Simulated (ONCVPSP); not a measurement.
**Pseudopotential generation, with input and output: Pa**

System: protactinium (Pa, Z = 91), core [Xe] 4f14 5d10, reference valence 5f2 6s2 6p6 6d1 7s1 7p1, valence charge 13.
Method: ONCV potential, PBE, scalar-relativistic, made with ONCVPSP 4.0.1.

Input file:
```
# ATOM AND REFERENCE CONFIGURATION
# atsym  z   nc   nv     iexc    psfile
  Pa 91.00   13    6        4      upf
#
#   n    l    f
    1    0    2.00
    2    0    2.00
    2    1    6.00
    3    0    2.00
    3    1    6.00
    3    2   10.00
    4    0    2.00
    4    1    6.00
    4    2   10.00
    4    3   14.00
    5    0    2.00
    5    1    6.00
    5    2   10.00
    5    3    2.00
    6    0    2.00
    6    1    6.00
    6    2    1.00
    7    0    1.00
    7    1    1.00
#
# PSEUDOPOTENTIAL AND OPTIMIZATION
# lmax
    3
#
#   l,   rc,      ep,       ncon, nbas, qcut
    0    2.45    0.00    3    6    6.00
    1    2.95    0.00    4    9    5.50
    2    3.90    0.00    4    9    3.30
    3    1.35    0.00    5    8    7.80
#
# LOCAL POTENTIAL
# lloc, lpopt,  rc(5),   dvloc0
    4    5    1.30    6.00
#
# VANDERBILT-KLEINMAN-BYLANDER PROJECTORs
# l, nproj, debl
    0    2    0.30
    1    3    0.70
    2    1    3.80
    3    2    2.90
#
# MODEL CORE CHARGE
# icmod, fcfact, rcfact
    4    0.75    0.00
#
# LOG DERIVATIVE ANALYSIS
# epsh1, epsh2, depsh
   -3.00    5.00    0.02
#
# OUTPUT GRID
# rlmax, drl
    6.00    0.01
#
# TEST CONFIGURATIONS
# ncnf
    4
# nvcnf
#   n    l    f
    6
    5    3    2.00
    6    0    2.00
    6    1    6.00
    6    2    1.00
    7    0    2.00
    7    1    0.00
#
    6
    5    3    2.00
    6    0    2.00
    6    1    6.00
    6    2    1.00
    7    0    1.00
    7    1    0.00
#
    6
    5    3    2.00
    6    0    2.00
    6    1    6.00
    6    2    1.00
    7    0    0.00
    7    1    0.00
#
    6
    5    3    2.00
    6    0    2.00
    6    1    6.00
    6    2    0.00
    7    0    2.00
    7    1    0.00
#
```

Hardware: 1 CPU thread, shared host.

Command:
```bash
oncvpsp.x < Pa.dat > Pa.out
```

Output (extracts):
```
ONCVPSP  (Optimized Norm-Conservinng Vanderbilt PSeudopotential)
scalar-relativistic version 4.0.1

#   n    l    f        energy (Ha)
    1    0    2.00    -4.1547348E+03
    2    0    2.00    -7.7360351E+02
    2    1    6.00    -6.4465681E+02
    3    0    2.00    -1.9459576E+02
    3    1    6.00    -1.5871834E+02
    3    2   10.00    -1.2717609E+02
    4    0    2.00    -4.9248828E+01
    4    1    6.00    -3.7530554E+01
    4    2   10.00    -2.5590813E+01
    4    3   14.00    -1.2870017E+01
    5    0    2.00    -1.0877244E+01
    5    1    6.00    -7.2856536E+00
    5    2   10.00    -3.4706825E+00
    5    3    2.00    -1.3455284E-01
    6    0    2.00    -1.7284434E+00
    6    1    6.00    -8.7253887E-01
    6    2    1.00    -1.2467060E-01
    7    0    1.00    -1.8282624E-01
    7    1    1.00    -6.5786681E-02

Reference configufation results
  iterations    28
  all-electron total energy (Ha)   -2.72057986D+04

Begin loop to  construct optimized pseudo wave functions
and semi-local pseudopoentials for all angular momenta

Calculating optimized projector #   1

 for l=   0

    Fraction of norm inside rc  0.960758
    Optimizing pswf for qcut=   6.00 a_B^-1,  ecut=  18.00 Ha
    Residual kinetic energy error=  1.51D-07 Ha

    Energy error per electron        Cutoff
         Ha          eV             Ha
         0.01000     0.27211        7.95
         0.00100     0.02721       10.46
         0.00010     0.00272       12.62
         0.00001     0.00027       14.10

Calculating optimized projector #   2

 for l=   0

    Fraction of norm inside rc  0.088104
    Optimizing pswf for qcut=   6.00 a_B^-1,  ecut=  18.00 Ha
    Residual kinetic energy error=  2.83D-08 Ha

    Energy error per electron        Cutoff
         Ha          eV             Ha
         0.01000     0.27211        6.59
         0.00100     0.02721        9.86
         0.00010     0.00272       12.38
         0.00001     0.00027       14.27

   Wellstate for l =  1  n =  8
     eigenvalue =   0.6342
     asymptotic potential =   1.1342
     half-point radius =  6.1978

Calculating optimized projector #   1

 for l=   1

    Fraction of norm inside rc  0.945043
    Optimizing pswf for qcut=   5.49 a_B^-1,  ecut=  15.09 Ha
    Residual kinetic energy error=  5.98D-09 Ha

    Energy error per electron        Cutoff
         Ha          eV             Ha
         0.01000     0.27211        3.34
         0.00100     0.02721        5.41
         0.00010     0.00272        9.18
         0.00001     0.00027       11.06

Calculating optimized projector #   2

 for l=   1

    Fraction of norm inside rc  0.046590
    Optimizing pswf for qcut=   5.49 a_B^-1,  ecut=  15.09 Ha
    Residual kinetic energy error=  7.95D-09 Ha

    Energy error per electron        Cutoff
         Ha          eV             Ha
         0.01000     0.27211        2.35
         0.00100     0.02721        3.74
         0.00010     0.00272        8.13
         0.00001     0.00027       10.56

Calculating optimized projector #   3

 for l=   1

    Fraction of norm inside rc  0.177001
    Optimizing pswf for qcut=   5.49 a_B^-1,  ecut=  15.09 Ha
    Residual kinetic energy error=  1.20D-07 Ha

    Energy error per electron        Cutoff
         Ha          eV             Ha
         0.01000     0.27211        3.43
         0.00100     0.02721        7.88
         0.00010     0.00272       10.59
         0.00001     0.00027       12.55

Calculating optimized projector #   1

 for l=   2

    Fraction of norm inside rc  0.753371
    Optimizing pswf for qcut=   3.30 a_B^-1,  ecut=   5.45 Ha
    Residual kinetic energy error=  8.70D-06 Ha

    Energy error per electron        Cutoff
         Ha          eV             Ha
         0.01000     0.27211        2.93
         0.00100     0.02721        3.87
         0.00010     0.00272        4.80
         0.00001     0.00027        5.85

   Wellstate for l =  3  n =  7
     eigenvalue =   2.7654
     asymptotic potential =   3.2654
     half-point radius =  3.3264

Calculating optimized projector #   1

 for l=   3

    Fraction of norm inside rc  0.463333
    Optimizing pswf for qcut=   7.81 a_B^-1,  ecut=  30.51 Ha
    Residual kinetic energy error=  4.43D-02 Ha

    Energy error per electron        Cutoff
         Ha          eV             Ha
         0.01000     0.27211       57.38
         0.00100     0.02721      123.80
         0.00010     0.00272      143.12
         0.00001     0.00027      156.43

Calculating optimized projector #   2

 for l=   3

    Fraction of norm inside rc  0.079694
    Optimizing pswf for qcut=   7.81 a_B^-1,  ecut=  30.51 Ha
    Residual kinetic energy error=  3.84D-02 Ha

    Energy error per electron        Cutoff
         Ha          eV             Ha
         0.01000     0.27211       36.48
         0.00100     0.02721       62.04
         0.00010     0.00272      109.34
         0.00001     0.00027      172.79

Construct Vanderbilt / Kleinmman-Bylander projectors

B matrix Hermiticity error, ll=   0
   1   2    1.4748E-04

  Orthonormal projector coefficients  7.7486E+00  1.0467E+00

B matrix Hermiticity error, ll=   1
   1   2    4.0259E-05
   1   3   -1.2835E-04
   2   3    1.8302E-05

  Orthonormal projector coefficients  6.7426E+00  1.4701E+00  1.4025E-01

B matrix Hermiticity error, ll=   3
   1   2   -4.5162E-04

  Orthonormal projector coefficients -1.2459E+01 -6.1660E+00

Model core correction analysis
  based on d2Exc/dn_idn_j

d2excae - all-electron derivatives

   -1.463483D-02   -1.617558D-02   -1.345911D-02   -6.605584D-03
   -3.657150D-03   -1.312616D-03
   -1.617531D-02   -2.339072D-02   -1.868201D-02   -5.361874D-03
   -1.674256D-03   -8.724078D-04
   -1.345878D-02   -1.868195D-02   -2.054478D-02   -1.057156D-02
   -3.535729D-03   -9.501363D-04
   -6.605199D-03   -5.361598D-03   -1.057127D-02   -1.763732D-02
   -1.662515D-02   -8.574365D-03
   -3.656448D-03   -1.673832D-03   -3.534604D-03   -1.662344D-02
   -2.344098D-02   -1.624850D-02
   -1.311829D-03   -8.723730D-04   -9.496666D-04   -8.567226D-03
   -1.623832D-02   -2.351173D-02

d2excps - pseudofunction derivatives with no core correction

   -3.043980D-02   -2.850857D-02   -2.057287D-02   -7.469201D-03
   -4.914816D-03   -1.828544D-03
   -2.850862D-02   -3.085901D-02   -2.283958D-02   -6.163620D-03
   -2.475890D-03   -1.166435D-03
   -2.057347D-02   -2.284005D-02   -2.164499D-02   -1.073662D-02
   -4.072201D-03   -1.078118D-03
   -7.468853D-03   -6.163386D-03   -1.073623D-02   -1.812077D-02
   -1.689663D-02   -8.601460D-03
   -4.914303D-03   -2.475538D-03   -4.071057D-03   -1.689497D-02
   -2.356108D-02   -1.628692D-02
   -1.827838D-03   -1.166448D-03   -1.077654D-03   -8.594337D-03
   -1.627668D-02   -2.351937D-02

rms 2nd derivative error    4.581942E-03

rmatch, rhocmatch    1.2804    3.8679

Coarse scan for minimum error
  matrix elements: rms 2nd-derivative errors (mHa)
  column index : amplitude prefactor to rhocmatch
  row index : scale prefactor to rmatch

         1.500  2.000  2.500  3.000  3.500  4.000  4.500  5.000  5.500  6.000

  1.0    3.731  3.514  3.347  3.210  3.091  2.984  2.885  2.792  2.705  2.622
  1.1    3.451  3.174  2.950  2.762  2.596  2.448  2.313  2.188  2.072  1.964
  1.2    3.159  2.823  2.547  2.313  2.109  1.929  1.767  1.622  1.491  1.373
  1.3    2.865  2.476  2.158  1.893  1.669  1.480  1.322  1.193  1.092  1.019
  1.4    2.580  2.152  1.813  1.547  1.345  1.202  1.116  1.083  1.093  1.137
  1.5    2.316  1.873  1.551  1.339  1.230  1.210  1.258  1.350  1.467  1.597
  1.6    2.088  1.666  1.420  1.332  1.368  1.482  1.637  1.809  1.986  2.160
  1.7    1.910  1.563  1.452  1.517  1.682  1.889  2.108  2.326  2.536  2.735
  1.8    1.802  1.583  1.631  1.827  2.080  2.345  2.604  2.849  3.079  3.294
  1.9    1.775  1.718  1.910  2.200  2.511  2.814  3.098  3.361  3.604  3.829

Nelder-Mead iteration
 converged in  64 steps
amplitude prefactor, scale prefactor
  255.4826    0.8146

Optimized Teter model core charge

d2excps - pseudofunction derivatives with core correction

   -1.435405D-02   -1.679018D-02   -1.489283D-02   -7.097228D-03
   -3.553937D-03   -1.377758D-03
   -1.679013D-02   -2.149250D-02   -1.841129D-02   -5.912509D-03
   -1.388201D-03   -8.089716D-04
   -1.489259D-02   -1.841111D-02   -1.961214D-02   -1.065478D-02
   -3.538439D-03   -9.080214D-04
   -7.096757D-03   -5.912125D-03   -1.065433D-02   -1.813345D-02
   -1.685515D-02   -8.591395D-03
   -3.553213D-03   -1.387725D-03   -3.537274D-03   -1.685349D-02
   -2.343795D-02   -1.624504D-02
   -1.376967D-03   -8.089102D-04   -9.075386D-04   -8.584271D-03
   -1.623480D-02   -2.350547D-02

rms 2nd derivative error    5.584405E-04

Pseudoatom total energy  -43.637890

Diagnostic tests using Vanderbilt-Kleinman-Bylander pseudopotentials
  1 or more projectors used as specified by nproj input data

   l    rcore       rmatch      e in        delta e   norm test  slope test

   0   2.4577442   2.5323666  -1.7284434  -0.0000007   1.0001143   1.0001066
   0   2.4577442   2.5323666  -0.1828262   0.0000022   1.0000274   1.0000134

   1   2.9585171   3.0483441  -0.8725389   0.0000001   1.0000930   1.0000923
   1   2.9585171   3.0483441  -0.0657867   0.0000006   1.0000176   1.0000151
   1   2.9585171   3.0483441   0.6342133   0.0000069   1.0001290   1.0001290

   2   3.9190353   4.0380257  -0.1246706  -0.0000002   0.9999996   1.0000013

   3   1.3512590   1.3922862  -0.1345528   0.0000374   1.0001474   1.0000758
   3   1.3512590   1.3922862   2.7654472  -0.0000064   1.0005895   1.0005895

 Testing for bound ghosts
   n   l    E NL Schr. Eq   E Basis Diag.   E Cutoff

   1   0       -1.728444       -1.728259     21.39
       0                       -0.890217     21.39  WARNING - GHOST(-)
   2   0       -0.182824       -0.169518     21.39

   2   1       -0.872539       -0.872532     57.38
   3   1       -0.065786       -0.045048     57.38

   3   2       -0.124671       -0.124567     22.45

   4   3       -0.134515       -0.119525    212.42

 Testing for highly-localized positive-energy ghosts
       l    <radius>/rc     E Basis Diag.   E Cutoff

       1        0.531925        4.692683     57.38  WARNING - GHOST(+)

Test configuration 0

   n   l     f        eae           eps        diff
   1   0  2.0000-4154.73479366
   2   0  2.0000 -773.60351303
   2   1  6.0000 -644.65681226
   3   0  2.0000 -194.59575534
   3   1  6.0000 -158.71834297
   3   2 10.0000 -127.17608595
   4   0  2.0000  -49.24882759
   4   1  6.0000  -37.53055440
   4   2 10.0000  -25.59081283
   4   3 14.0000  -12.87001674
   5   0  2.0000  -10.87724378
   5   1  6.0000   -7.28565359
   5   2 10.0000   -3.47068249
   5   3  2.0000   -0.13455284   -0.13451539    3.74D-05
   6   0  2.0000   -1.72844337   -1.72844406   -6.92D-07
   6   1  6.0000   -0.87253887   -0.87253876    1.10D-07
   6   2  1.0000   -0.12467060   -0.12467077   -1.74D-07
   7   0  1.0000   -0.18282624   -0.18282409    2.16D-06
   7   1  1.0000   -0.06578668   -0.06578607    6.11D-07

    Total energies and differences
      AE_ref= -2.72057986D+04  AE_tst= -2.72057986D+04  dif=  0.00D+00
      PS_ref= -4.36378904D+01  PS_tst= -4.36378904D+01  dif=  5.19D-13
      PSP excitation error= -5.19D-13

Test configuration 1

   n   l     f        eae           eps        diff
   1   0  2.0000-4154.68530992
   2   0  2.0000 -773.55449101
   2   1  6.0000 -644.60780147
   3   0  2.0000 -194.54688727
   3   1  6.0000 -158.66947650
   3   2 10.0000 -127.12722405
   4   0  2.0000  -49.19985823
   4   1  6.0000  -37.48158467
   4   2 10.0000  -25.54185322
   4   3 14.0000  -12.82108057
   5   0  2.0000  -10.82828321
   5   1  6.0000   -7.23668636
   5   2 10.0000   -3.42168886
   5   3  2.0000   -0.08632579   -0.08606200    2.64D-04
   6   0  2.0000   -1.67849623   -1.67834463    1.52D-04
   6   1  6.0000   -0.82314797   -0.82323084   -8.29D-05
   6   2  1.0000   -0.08694001   -0.08702879   -8.88D-05
   7   0  2.0000   -0.15294154   -0.15292151    2.00D-05

    Total energies and differences
      AE_ref= -2.72057986D+04  AE_tst= -2.72059121D+04  dif= -1.14D-01
      PS_ref= -4.36378904D+01  PS_tst= -4.37515251D+01  dif= -1.14D-01
      PSP excitation error=  4.38D-05

Test configuration 2

   n   l     f        eae           eps        diff
   1   0  2.0000-4154.90484182
   2   0  2.0000 -773.77307623
   2   1  6.0000 -644.82640850
   3   0  2.0000 -194.76509858
   3   1  6.0000 -158.88768961
   3   2 10.0000 -127.34542134
   4   0  2.0000  -49.41815197
   4   1  6.0000  -37.69987797
   4   2 10.0000  -25.76012630
   4   3 14.0000  -13.03931303
   5   0  2.0000  -11.04646966
   5   1  6.0000   -7.45489924
   5   2 10.0000   -3.63992666
   5   3  2.0000   -0.30351934   -0.30374827   -2.29D-04
   6   0  2.0000   -1.89764800   -1.89791593   -2.68D-04
   6   1  6.0000   -1.04214808   -1.04228642   -1.38D-04
   6   2  1.0000   -0.28714305   -0.28716592   -2.29D-05
   7   0  1.0000   -0.33524932   -0.33526269   -1.34D-05

    Total energies and differences
      AE_ref= -2.72057986D+04  AE_tst= -2.72056700D+04  dif=  1.29D-01
      PS_ref= -4.36378904D+01  PS_tst= -4.35092702D+01  dif=  1.29D-01
      PSP excitation error= -8.20D-05

Test configuration 3

   n   l     f        eae           eps        diff
   1   0  2.0000-4155.16060262
   2   0  2.0000 -774.02761036
   2   1  6.0000 -645.08096444
   3   0  2.0000 -195.01908054
   3   1  6.0000 -159.14167013
   3   2 10.0000 -127.59939485
   4   0  2.0000  -49.67216155
   4   1  6.0000  -37.95387320
   4   2 10.0000  -26.01408743
   4   3 14.0000  -13.29321723
   5   0  2.0000  -11.30010344
   5   1  6.0000   -7.70848227
   5   2 10.0000   -3.89339336
   5   3  2.0000   -0.55399868   -0.55485217   -8.53D-04
   6   0  2.0000   -2.15114601   -2.15196087   -8.15D-04
   6   1  6.0000   -1.29344653   -1.29368222   -2.36D-04
   6   2  1.0000   -0.51443198   -0.51419232    2.40D-04

    Total energies and differences
      AE_ref= -2.72057986D+04  AE_tst= -2.72052355D+04  dif=  5.63D-01
      PS_ref= -4.36378904D+01  PS_tst= -4.30744458D+01  dif=  5.63D-01
      PSP excitation error= -3.47D-04

Test configuration 4

   n   l     f        eae           eps        diff
   1   0  2.0000-4154.95217762
   2   0  2.0000 -773.82247918
   2   1  6.0000 -644.87581168
   3   0  2.0000 -194.81366747
   3   1  6.0000 -158.93624263
   3   2 10.0000 -127.39420118
   4   0  2.0000  -49.46642630
   4   1  6.0000  -37.74816133
   4   2 10.0000  -25.80845443
   4   3 14.0000  -13.08756648
   5   0  2.0000  -11.09453331
   5   1  6.0000   -7.50308113
   5   2 10.0000   -3.68877115
   5   3  2.0000   -0.34957946   -0.34688995    2.69D-03
   6   0  2.0000   -1.94675062   -1.94428882    2.46D-03
   6   1  6.0000   -1.08641163   -1.08559990    8.12D-04
   7   0  2.0000   -0.35795011   -0.35776521    1.85D-04

    Total energies and differences
      AE_ref= -2.72057986D+04  AE_tst= -2.72057143D+04  dif=  8.42D-02
      PS_ref= -4.36378904D+01  PS_tst= -4.35535671D+01  dif=  8.43D-02
      PSP excitation error= -1.22D-04
```

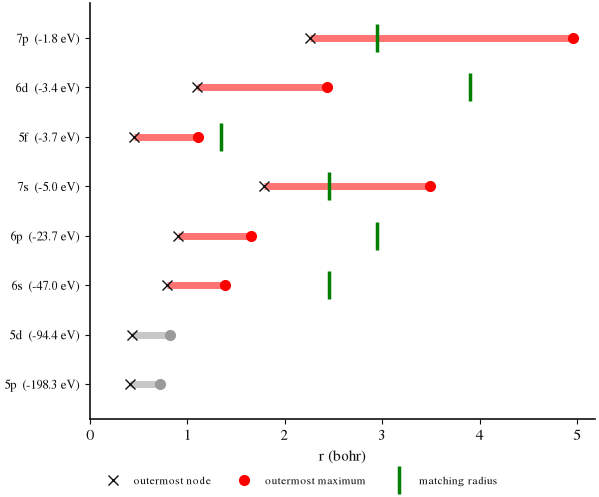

Figure 1. Outer shells of the all-electron reference atom: each bar runs from the outermost node (or the nucleus) to the outermost maximum of u(r); the tick is the radius chosen for the pseudo-wave. Shells without a tick have no pseudo-wave of their own. Levels, nodes and maxima are from ld1.x, scalar-relativistic.

- Radii against the shells: 6s: 2.45 bohr, outside the maximum; 6p: 2.95 bohr, outside the maximum; 7s: 2.45 bohr, between node and maximum; 5f: 1.35 bohr, outside the maximum; 6d: 3.90 bohr, outside the maximum; 7p: 2.95 bohr, between node and maximum.

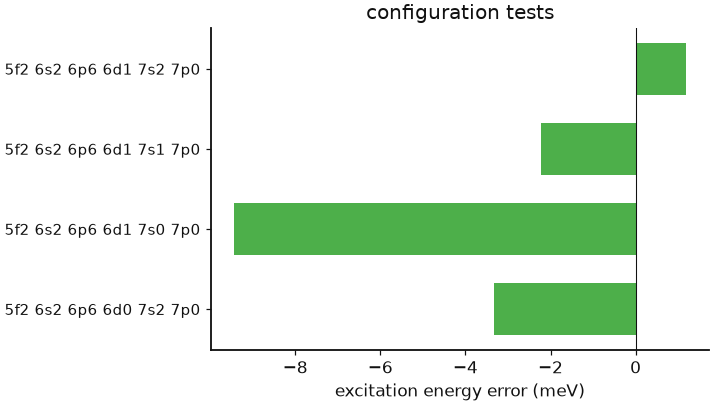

Figure 2. Errors, all-electron minus pseudo, of the energies of valence configurations relative to the unpolarised reference 5f2 6s2 6p6 6d1 7s1 7p1.

- Worst configuration: 5f2 6s2 6p6 6d1 7s0 7p0 (charge +2): the error is -9.4 meV on an all-electron energy of +15.32 eV relative to the reference, or 0.062 %.
- Configurations within 10 meV and within 50 meV: 4 and 4 of 4.
- Errors in meV: 5f2 6s2 6p6 6d1 7s2 7p0: +1.2; 5f2 6s2 6p6 6d1 7s1 7p0: -2.2; 5f2 6s2 6p6 6d1 7s0 7p0: -9.4; 5f2 6s2 6p6 6d0 7s2 7p0: -3.3. The potential isn't sound: its ghost test gives GHOST(-) flagged for s at -24.2 eV; GHOST(+) flagged for p at 127.7 eV.

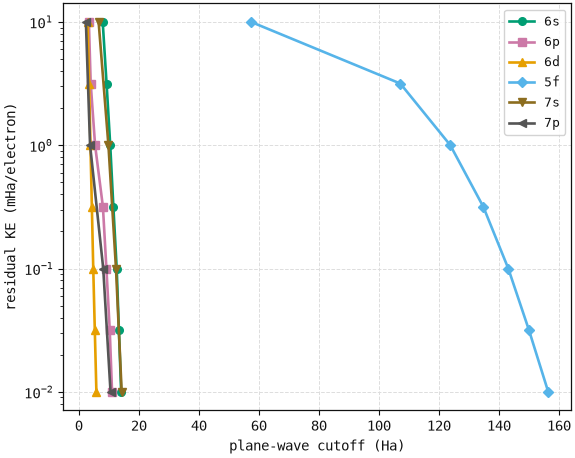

Figure 3. Residual kinetic energy of the pseudo-waves (the first of each channel, and further valence shells) beyond the plane-wave cutoff, as the generator prints it.

- Cutoffs for 1 mHa per electron: 5f: 124 Ha; 6s: 10 Ha; 7s: 9.9 Ha; 6p: 5.4 Ha; 6d: 3.9 Ha; 7p: 3.7 Ha.
- Cutoffs for the occupied states: 124 Ha for 1 mHa and 143 Ha for 0.1 mHa per electron. The first is set by 5f.
- Hardest wave at 1 mHa per electron: 5f, with rc = 1.35 bohr and qcut = 7.8 1/bohr. The optimisation minimises, but can't always remove, the kinetic energy above qcut²/2 = 30.4 Ha, and a larger rc would as a rule soften the wave at some cost in transferability.

Results in brief:

- outcome: generated, with a ghost state
- cutoffs needed: 124 Ha and 143 Ha (the cutoffs at which the residual kinetic energy of the hardest occupied pseudo-wave falls to 1 and 0.1 mHa per electron)
- ghost test: GHOST(-) flagged for s at -24.2 eV; GHOST(+) flagged for p at 127.7 eV
- largest excitation error: -9.4 meV (all-electron minus pseudo) for 5f2 6s2 6p6 6d1 7s0 7p0, out of 4 test configurations
- rms error of d²Exc/dni dnj: 4.58 mHa without and 0.56 mHa with the model core
- clearest signs, in the scattering phases, of states that the all-electron atom lacks: d near 2.4 Ha
- range over which the phases arctan(r R′/R) at the test radius agree within 0.05 rad (a looser test near the poles than one of phase shifts): p: up to about 3.7 Ha; d: up to about 0.6 Ha; f: over the whole range computed; s: not judged, the stored energies step over a narrow level
- wall time: 13 s

Remarks:

The potential has a bound ghost state, so it can't be used as it stands.
